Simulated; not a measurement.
# Neighbours in GeSe, shell by shell

GeSe (space group F4̄3m, No. 216), a = 6.230 Å. The picture shows the structure after relaxing cell and atoms with PBEsol.

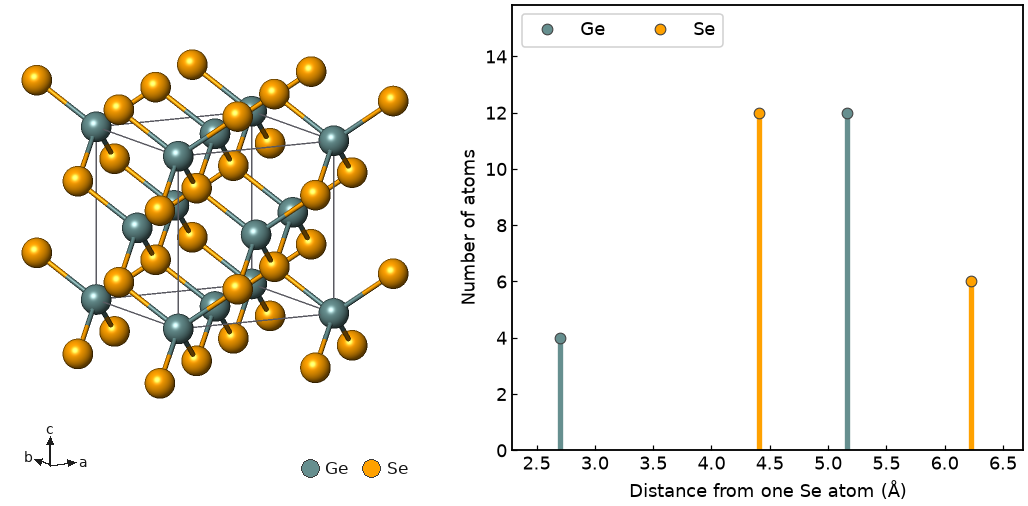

Counting outward from one Se, the atoms come in shells: 4 Ge at 2.70 Å, 12 Se at 4.41 Å, 12 Ge at 5.17 Å and 6 Se at 6.23 Å. These are the distances at which a pair distribution function of the crystal peaks. The nearest other Se atoms lie 4.41 Å away, 1.63 times as far as the first shell.

| distance (Å) | element | atoms |
| --- | --- | --- |
| 2.698 | Ge | 4 |
| 4.405 | Se | 12 |
| 5.166 | Ge | 12 |
| 6.230 | Se | 6 |

The structure was constructed for the calculation and doesn't come from an experiment.

Run time: 13 s on 4 threads of Arm Neoverse N1, shared host (cell relaxation, PBEsol, GeSe, 2 atoms, k-mesh 10×10×10, cutoff 420 eV).
